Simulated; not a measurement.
# HfH$_{2}$ClO$_{2}$F: geometry relaxation

HfH$_{2}$ClO$_{2}$F, computed with RKS PBE0/def2-SVP.

It belongs to a series of runs on one base structure; here: start relaxed. Figures and captions count atoms from 1; the log counts them from 0 in places.

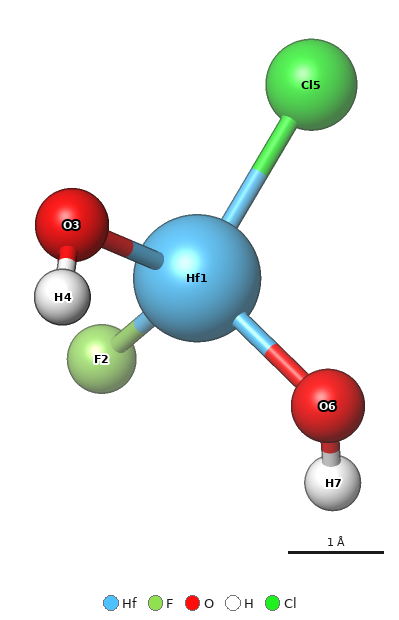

Figure 1. The structure as given in the input (ball-and-stick view, seen at a tilt; atoms are numbered from 1 in the order of the input). Sticks mark near contacts.

**Input**
```yaml
crystal:
  periodic: [false, false, false]
  atoms:
    - { symbol: Hf, position_ang: [0.0, 0.0, 0.0] }
    - { symbol: F, position_ang: [0.0, 0.0, 1.98] }
    - { symbol: O, position_ang: [1.952, 0.0, -0.6893] }
    - { symbol: H, position_ang: [2.2684, -0.9521, -0.806] }
    - { symbol: Cl, position_ang: [-1.1869, 2.0563, -0.8392] }
    - { symbol: O, position_ang: [-0.975, -1.6891, -0.6893] }
    - { symbol: H, position_ang: [-1.4296, -2.1548, 0.0831] }
basis:
  gaussian: { orbitals: def2-SVP }
hamiltonian:
  xc: pbe0
relax:
  f_tol: 0.02
  max_steps: 40
output:
  orbitals: {}
```

Run on 2 threads of Arm Neoverse V2, 24 GiB of memory available, shared host.

Command:
```bash
dft run input.yaml --threads 2 --pin off --max-ram 3072MiB --backend cpu --events-out ev --progress --plain --runs-dir out
```

**Output**
```
The last accepted step is kept in [file] (removed where the run ends without a failure and the disk answers)
Engine: dft, aarch64-unknown-linux-gnu
Functional definition: PBE0
  parameter a = 0.25
  parameter kappa = 0.804
  parameter beta = 0.06672455060314922
  exchange = (1 - a)*pbe_x(kappa = kappa, mu = beta*pi^2/3) + a*exact_x
  correlation = pbe_c(beta = beta)
1038 factors; integrals over basis functions are off by at most 4.9e-4 eV
mean field evaluation 1: about -20647.4124 eV, gradient 8.0e1 eV
mean field evaluation 2: about -20538.7548 eV, gradient 2.4e2 eV
mean field evaluation 4: about -20659.0663 eV, gradient 1.2e1 eV
mean field evaluation 8: about -20659.3791 eV, gradient 7.1e-1 eV
mean field evaluation 16: about -20659.3803 eV, gradient 5.6e-5 eV
mean field -20659.38025351 eV, -759.2182208857 hartree, gradient 5.6e-5 eV, S^2 0.000000; 0 other end points of the search recorded, 0 dependent functions left out
the calculation of the forces begins
reference -20659.38031168 eV, -759.2182230233 hartree; 28, 28 occupied and 74, 74 virtual orbitals, 1038 factors
relax step   1: F+E_penalty+E_count = -20659.38025351 eV  Δ(F+E_penalty+E_count) = +0.000e0 eV  max|allowed force component| = 2.760e0 eV/Å  Δτ_max = 0.0000 Å  (29 SCF iters, accepted)
these checks for a lower state are left out or cut short: starts, cluster_reference, orbital_swaps, neighbouring_geometries, increment
1038 factors; integrals over basis functions are off by at most 4.3e-4 eV
mean field -20660.02075384 eV, -759.2417588387 hartree, gradient 1.9e-5 eV, S^2 0.000000; 0 other end points of the search recorded, 0 dependent functions left out
the calculation of the forces begins
reference -20660.02081095 eV, -759.2417609374 hartree; 28, 28 occupied and 74, 74 virtual orbitals, 1038 factors
relax step   2: F+E_penalty+E_count = -20660.02075384 eV  Δ(F+E_penalty+E_count) = -6.405e-1 eV  max|allowed force component| = 1.835e0 eV/Å  Δτ_max = 0.1995 Å  (34 SCF iters, accepted)
these checks for a lower state are left out or cut short: starts, cluster_reference, orbital_swaps, neighbouring_geometries, increment
1038 factors; integrals over basis functions are off by at most 4.4e-4 eV
mean field evaluation 32: about -20660.2340 eV, gradient 6.2e-4 eV
mean field -20660.23401253 eV, -759.2495959510 hartree, gradient 1.4e-5 eV, S^2 0.000000; 0 other end points of the search recorded, 0 dependent functions left out
the calculation of the forces begins
reference -20660.23406975 eV, -759.2495980536 hartree; 28, 28 occupied and 74, 74 virtual orbitals, 1038 factors
relax step   3: F+E_penalty+E_count = -20660.23401253 eV  Δ(F+E_penalty+E_count) = -2.133e-1 eV  max|allowed force component| = 7.753e-1 eV/Å  Δτ_max = 0.0953 Å  (36 SCF iters, accepted)
these checks for a lower state are left out or cut short: starts, cluster_reference, orbital_swaps, neighbouring_geometries, increment
1038 factors; integrals over basis functions are off by at most 4.5e-4 eV
mean field -20660.29890313 eV, -759.2519806364 hartree, gradient 1.4e-5 eV, S^2 0.000000; 0 other end points of the search recorded, 0 dependent functions left out
the calculation of the forces begins
reference -20660.29896026 eV, -759.2519827361 hartree; 28, 28 occupied and 74, 74 virtual orbitals, 1038 factors
relax step   4: F+E_penalty+E_count = -20660.29890313 eV  Δ(F+E_penalty+E_count) = -6.489e-2 eV  max|allowed force component| = 4.345e-1 eV/Å  Δτ_max = 0.0713 Å  (29 SCF iters, accepted)
these checks for a lower state are left out or cut short: starts, cluster_reference, orbital_swaps, neighbouring_geometries, increment
1038 factors; integrals over basis functions are off by at most 4.4e-4 eV
mean field -20660.34963868 eV, -759.2538451335 hartree, gradient 1.4e-5 eV, S^2 0.000000; 0 other end points of the search recorded, 0 dependent functions left out
the calculation of the forces begins
reference -20660.34969553 eV, -759.2538472228 hartree; 28, 28 occupied and 74, 74 virtual orbitals, 1038 factors
relax step   5: F+E_penalty+E_count = -20660.34963868 eV  Δ(F+E_penalty+E_count) = -5.074e-2 eV  max|allowed force component| = 9.177e-1 eV/Å  Δτ_max = 0.1737 Å  (35 SCF iters, accepted)
these checks for a lower state are left out or cut short: starts, cluster_reference, orbital_swaps, neighbouring_geometries, increment
1038 factors; integrals over basis functions are off by at most 4.2e-4 eV
mean field -20660.44357181 eV, -759.2572971123 hartree, gradient 1.3e-5 eV, S^2 0.000000; 0 other end points of the search recorded, 0 dependent functions left out
the calculation of the forces begins
reference -20660.44362848 eV, -759.2572991951 hartree; 28, 28 occupied and 74, 74 virtual orbitals, 1038 factors
relax step   6: F+E_penalty+E_count = -20660.44357181 eV  Δ(F+E_penalty+E_count) = -9.393e-2 eV  max|allowed force component| = 4.143e-1 eV/Å  Δτ_max = 0.2000 Å  (34 SCF iters, accepted)
these checks for a lower state are left out or cut short: starts, cluster_reference, orbital_swaps, neighbouring_geometries, increment
1038 factors; integrals over basis functions are off by at most 4.1e-4 eV
mean field evaluation 64: about -20660.4553 eV, gradient 1.2e-5 eV
mean field -20660.45532171 eV, -759.2577289131 hartree, gradient 1.2e-5 eV, S^2 0.000000; 0 other end points of the search recorded, 0 dependent functions left out
the calculation of the forces begins
reference -20660.45537837 eV, -759.2577309953 hartree; 28, 28 occupied and 74, 74 virtual orbitals, 1038 factors
relax step   7: F+E_penalty+E_count = -20660.45532171 eV  Δ(F+E_penalty+E_count) = -1.175e-2 eV  max|allowed force component| = 1.304e-1 eV/Å  Δτ_max = 0.0988 Å  (29 SCF iters, accepted)
these checks for a lower state are left out or cut short: starts, cluster_reference, orbital_swaps, neighbouring_geometries, increment
1038 factors; integrals over basis functions are off by at most 4.0e-4 eV
mean field -20660.45592543 eV, -759.2577510995 hartree, gradient 1.3e-5 eV, S^2 0.000000; 0 other end points of the search recorded, 0 dependent functions left out
the calculation of the forces begins
reference -20660.45598211 eV, -759.2577531824 hartree; 28, 28 occupied and 74, 74 virtual orbitals, 1038 factors
relax step   8: F+E_penalty+E_count = -20660.45592543 eV  Δ(F+E_penalty+E_count) = -6.037e-4 eV  max|allowed force component| = 5.343e-2 eV/Å  Δτ_max = 0.0273 Å  (31 SCF iters, accepted)
these checks for a lower state are left out or cut short: starts, cluster_reference, orbital_swaps, neighbouring_geometries, increment
1038 factors; integrals over basis functions are off by at most 4.0e-4 eV
mean field -20660.45626510 eV, -759.2577635823 hartree, gradient 1.3e-5 eV, S^2 0.000000; 0 other end points of the search recorded, 0 dependent functions left out
the calculation of the forces begins
reference -20660.45632177 eV, -759.2577656646 hartree; 28, 28 occupied and 74, 74 virtual orbitals, 1038 factors
relax step   9: F+E_penalty+E_count = -20660.45626510 eV  Δ(F+E_penalty+E_count) = -3.397e-4 eV  max|allowed force component| = 3.026e-3 eV/Å  Δτ_max = 0.0093 Å  (31 SCF iters, accepted)
1038 factors; integrals over basis functions are off by at most 4.0e-4 eV
mean field evaluation 96: about -20660.4563 eV, gradient 1.9e-5 eV
```

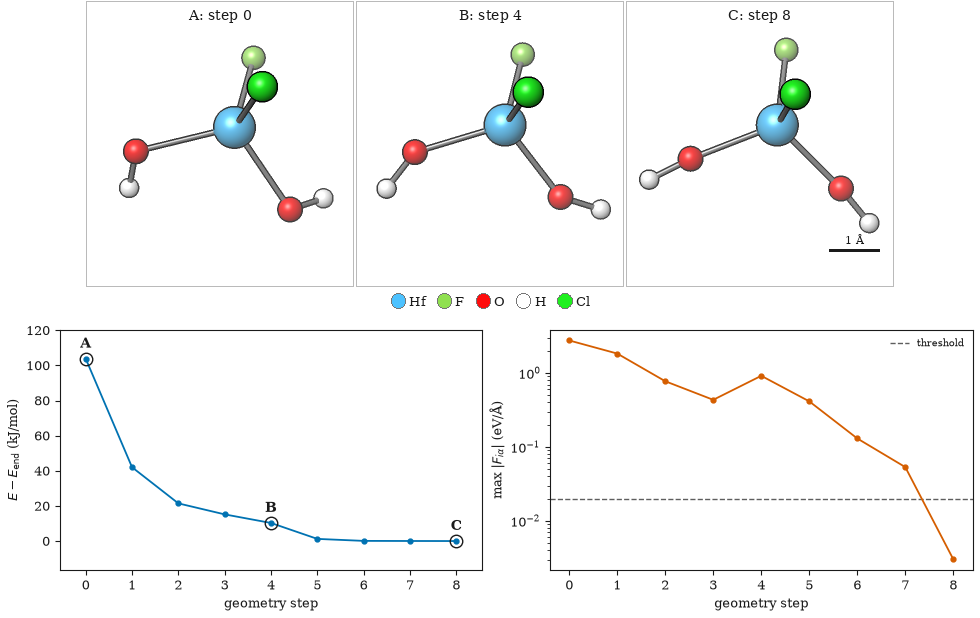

Figure 2. Frames of the relaxation (ball-and-stick view, seen at a tilt) above the curves, on which the letters mark them (the first geometry is step 0 here and step 1 in the log).

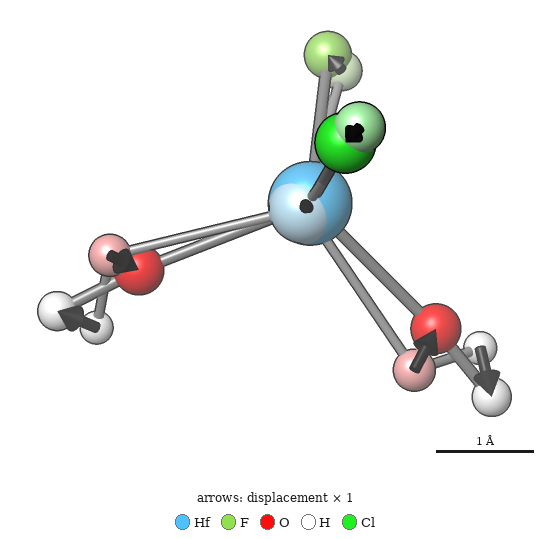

Figure 3. Start (faint) and end (solid) with the displacements as black arrows, at true length (ball-and-stick view, seen at a tilt). The two geometries are laid on each other by the best rigid fit. After 8 geometry steps the energy has fallen by 103.8 kJ/mol. The largest force component goes from 2.8 to 0.003 eV/Å. The largest move after the best rigid fit is that of H7, 0.57 Å. Largest moves by element: H 0.57 Å, O 0.52 Å, Cl 0.26 Å, F 0.24 Å, Hf 0.12 Å. Distances before and after: Hf1–O3 2.070 → 1.908 Å, Hf1–Cl5 2.518 → 2.374 Å, Hf1–F2 1.980 → 1.914 Å, O3–H4 1.010 → 0.955 Å. Among the angles that change: Hf1–O3–H4 109.5° → 174.1°. (Atoms are counted from 1 in the order of the input.)

```
mean field -20660.45626510 eV, -759.2577635823 hartree, gradient 1.3e-5 eV, S^2 0.000000; 1 other end points of the search recorded, 0 dependent functions left out
the calculation of the forces begins
reference -20660.45632177 eV, -759.2577656646 hartree; 28, 28 occupied and 74, 74 virtual orbitals, 1038 factors
Total energy: -20660.45632177 eV, -759.2577656646 hartree
Atom 0 at    -0.025802    -0.043109     0.110674 Å, force     0.000322    -0.000473    -0.003026 eV/Å
Atom 1 at     0.134347     0.222476     1.999853 Å, force    -0.000055     0.000895     0.000572 eV/Å
Atom 2 at     1.719213    -0.315989    -0.611666 Å, force    -0.001681    -0.000510    -0.000283 eV/Å
Atom 3 at     2.563362    -0.543828    -0.995895 Å, force    -0.000052     0.000321     0.001030 eV/Å
Atom 4 at    -1.010119     1.873815    -0.886232 Å, force     0.000697    -0.000675     0.001702 eV/Å
Atom 5 at    -1.136531    -1.564489    -0.193724 Å, force     0.000132     0.000161    -0.000971 eV/Å
Atom 6 at    -1.615569    -2.368575    -0.383709 Å, force     0.000636     0.000281     0.000976 eV/Å
Dipole moment:     0.252127    -0.680792    -0.306277 e Å
```

**Trajectory as extended XYZ (Å, eV, eV/Å), 9 frames, from step=1 to step=9**
```
7
Properties=species:S:1:pos:R:3:forces:R:3 step=1 energy=-20659.38025
Hf    0.0000    0.0000    0.0000    0.3000   0.1214  -0.6646
F     0.0000    0.0000    1.9800   -0.0430  -0.1388  -1.9662
O     1.9520    0.0000   -0.6893   -2.1308  -2.1572   0.7871
H     2.2684   -0.9521   -0.8060   -0.2890   1.8713   0.0554
Cl   -1.1869    2.0563   -0.8392    0.9363  -1.6118   0.6707
O    -0.9750   -1.6891   -0.6893    0.5301   1.3099   2.7605
H    -1.4296   -2.1548    0.0831    0.6964   0.6053  -1.6429
7
Properties=species:S:1:pos:R:3:forces:R:3 step=2 energy=-20660.02075
Hf   -0.0158    0.0500   -0.0365    0.7405  -1.1233   0.6922
F    -0.0268   -0.0205    1.8603   -0.0512   0.0207   0.5332
O     1.8045   -0.0444   -0.6363    1.0823  -1.4480  -0.5088
H     2.2289   -0.9185   -0.8318   -0.2996   1.3055   0.1583
Cl   -1.0847    1.8945   -0.7827   -1.0572   1.8355  -0.7845
O    -0.8663   -1.5852   -0.5873   -1.1359  -1.1351   1.0713
H    -1.4109   -2.1155    0.0536    0.7211   0.5448  -1.1618
7
Properties=species:S:1:pos:R:3:forces:R:3 step=3 energy=-20660.23401
Hf   -0.0005    0.0291    0.0029    0.2389  -0.2668  -0.0315
F    -0.0390   -0.0043    1.9132   -0.0017   0.0326   0.0275
O     1.8370   -0.0612   -0.6247   -0.0010  -0.7753  -0.1106
H     2.2840   -0.8829   -0.9008   -0.0758   0.6590   0.1057
Cl   -1.1031    1.9384   -0.8225   -0.1464   0.2363  -0.1145
O    -0.8720   -1.6198   -0.5458   -0.3861  -0.0513   0.6982
H    -1.4775   -2.1391    0.0170    0.3722   0.1654  -0.5747
7
Properties=species:S:1:pos:R:3:forces:R:3 step=4 energy=-20660.29890
Hf    0.0038    0.0233    0.0309    0.0109   0.0249  -0.2232
F    -0.0376    0.0305    1.9430    0.0315   0.0220  -0.0208
O     1.8304   -0.0964   -0.6136   -0.1566  -0.3963   0.0205
H     2.3332   -0.8532   -0.9430    0.0143   0.3270   0.0397
Cl   -1.1028    1.9467   -0.8389    0.0724  -0.1155   0.0508
O    -0.8992   -1.6029   -0.5109   -0.1098   0.1052   0.4345
H    -1.4988   -2.1878   -0.0283    0.1373   0.0326  -0.3016
7
Properties=species:S:1:pos:R:3:forces:R:3 step=5 energy=-20660.34964
Hf    0.0012    0.0001    0.0663   -0.0052   0.1143  -0.0791
F    -0.0005    0.0975    1.9801    0.0191   0.0244  -0.1016
O     1.8147   -0.1479   -0.5705    0.7007  -0.9177  -0.5878
H     2.4484   -0.7516   -1.0240   -0.8130   0.9001   0.6248
Cl   -1.0779    1.9198   -0.8649    0.1052  -0.1828   0.0921
O    -0.9497   -1.5969   -0.4216   -0.7521  -0.6222   0.4889
H    -1.6074   -2.2607   -0.1260    0.7454   0.6840  -0.4373
7
Properties=species:S:1:pos:R:3:forces:R:3 step=6 energy=-20660.44357
Hf   -0.0091   -0.0286    0.1049   -0.0035  -0.2187  -0.2506
F     0.0809    0.2008    2.0000    0.0256   0.0149   0.0649
O     1.7646   -0.2653   -0.5851   -0.3960   0.1285   0.1920
H     2.5333   -0.6068   -1.0289    0.2307  -0.0759  -0.1103
Cl   -1.0371    1.8812   -0.8736    0.0457  -0.0642   0.0320
O    -1.0581   -1.5870   -0.2700    0.2204   0.4143   0.1165
H    -1.6456   -2.3341   -0.3081   -0.1229  -0.1990  -0.0445
7
Properties=species:S:1:pos:R:3:forces:R:3 step=7 energy=-20660.45532
Hf   -0.0237   -0.0407    0.1105   -0.0303   0.1304   0.1204
F     0.1190    0.2336    2.0029    0.0104  -0.0289  -0.0780
O     1.7231   -0.3085   -0.6061    0.0762  -0.0289  -0.0403
H     2.5499   -0.5691   -1.0084   -0.0201   0.0191   0.0195
Cl   -1.0131    1.8814   -0.8755    0.0119  -0.0310  -0.0049
O    -1.1231   -1.5657   -0.1986   -0.0637  -0.0924  -0.0252
H    -1.6032   -2.3707   -0.3854    0.0156   0.0317   0.0086
7
Properties=species:S:1:pos:R:3:forces:R:3 step=8 energy=-20660.45592
Hf   -0.0260   -0.0388    0.1163    0.0169  -0.0534  -0.0502
F     0.1361    0.2163    2.0065   -0.0027   0.0166   0.0164
O     1.7164   -0.3153   -0.6111   -0.0147   0.0134   0.0175
H     2.5586   -0.5455   -0.9978    0.0086  -0.0033  -0.0041
Cl   -1.0107    1.8696   -0.8945   -0.0056   0.0194   0.0093
O    -1.1326   -1.5613   -0.1959    0.0021   0.0191   0.0151
H    -1.6130   -2.3647   -0.3841   -0.0046  -0.0117  -0.0041
7
Properties=species:S:1:pos:R:3:forces:R:3 step=9 energy=-20660.45627
Hf   -0.0258   -0.0431    0.1107    0.0003  -0.0005  -0.0030
F     0.1343    0.2225    1.9999   -0.0001   0.0009   0.0006
O     1.7192   -0.3160   -0.6117   -0.0017  -0.0005  -0.0003
H     2.5634   -0.5438   -0.9959   -0.0001   0.0003   0.0010
Cl   -1.0101    1.8738   -0.8862    0.0007  -0.0007   0.0017
O    -1.1365   -1.5645   -0.1937    0.0001   0.0002  -0.0010
H    -1.6156   -2.3686   -0.3837    0.0006   0.0003   0.0010
```

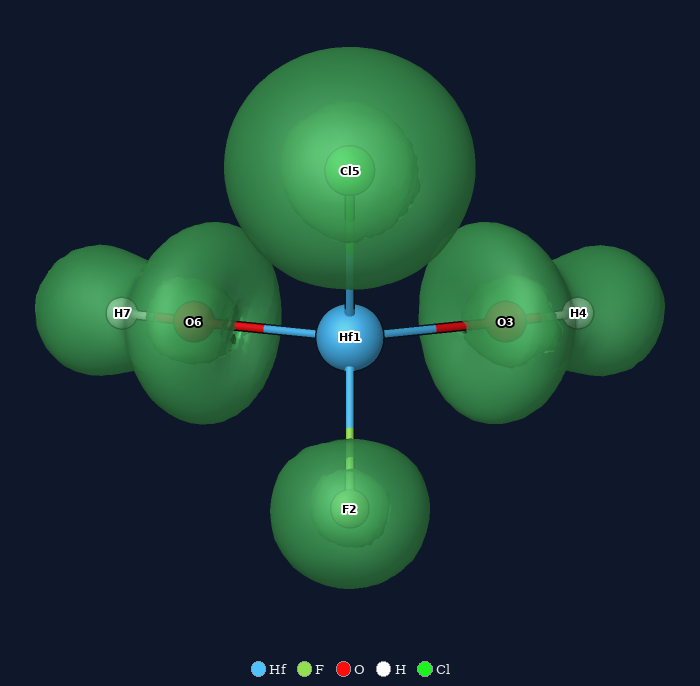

Figure 4. Isosurface of the electron localisation function at 0.75 (green), seen from the side. Core shells and regions of very low density are left out. Values along some short contacts: Hf–O (1.91 Å): the ELF peaks at about 0.80 in the valence shell of O, 0.5 Å from its nucleus, and drops to about 0.20 between the two atoms. Hf–F (1.91 Å): the ELF peaks at about 0.85 in the valence shell of F, 0.5 Å from its nucleus, and drops to about 0.20 between the two atoms.

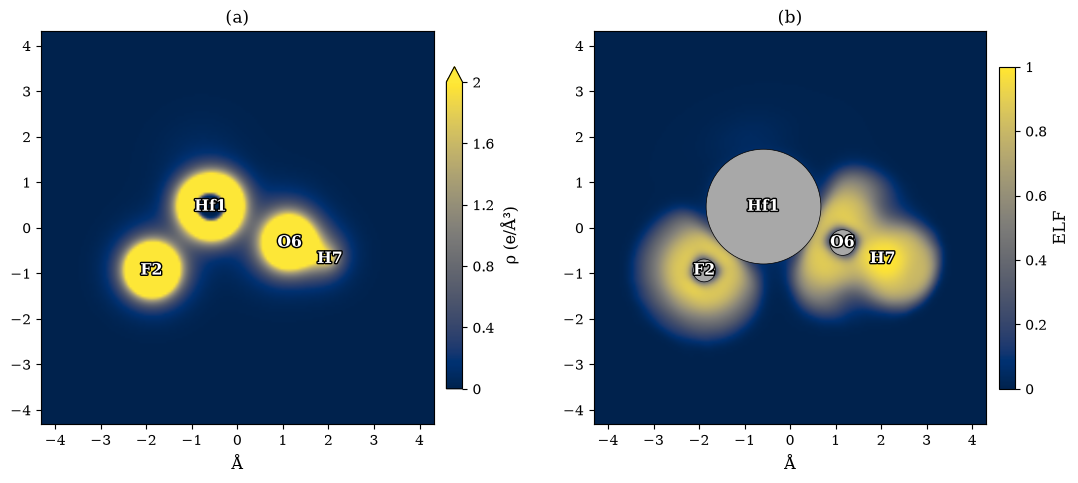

Figure 5. (a) total electron density; (b) ELF on the plane of atoms F2, Hf1 and O6. Grey discs, where drawn, cover atomic cores. Hf–O (1.91 Å): ρ is about 0.88 e/Å³ halfway; the ELF peaks at about 0.80 in the valence shell of O, 0.5 Å from its nucleus, and drops to about 0.20 between the two atoms. Hf–F (1.91 Å): ρ at the midpoint is about 0.89 e/Å³; the ELF peaks at about 0.85 in the valence shell of F, 0.5 Å from its nucleus, and drops to about 0.20 between the two atoms.

**Key numbers**

- outcome: converged
- total energy: −20660.4563 eV
- mean-field energy: −20660.4563 eV
- largest force (length of the vector) at the end: 0.003 eV/Å
- wall time: 33 s (CPU time 64 s)
- peak memory: 0.22 GiB
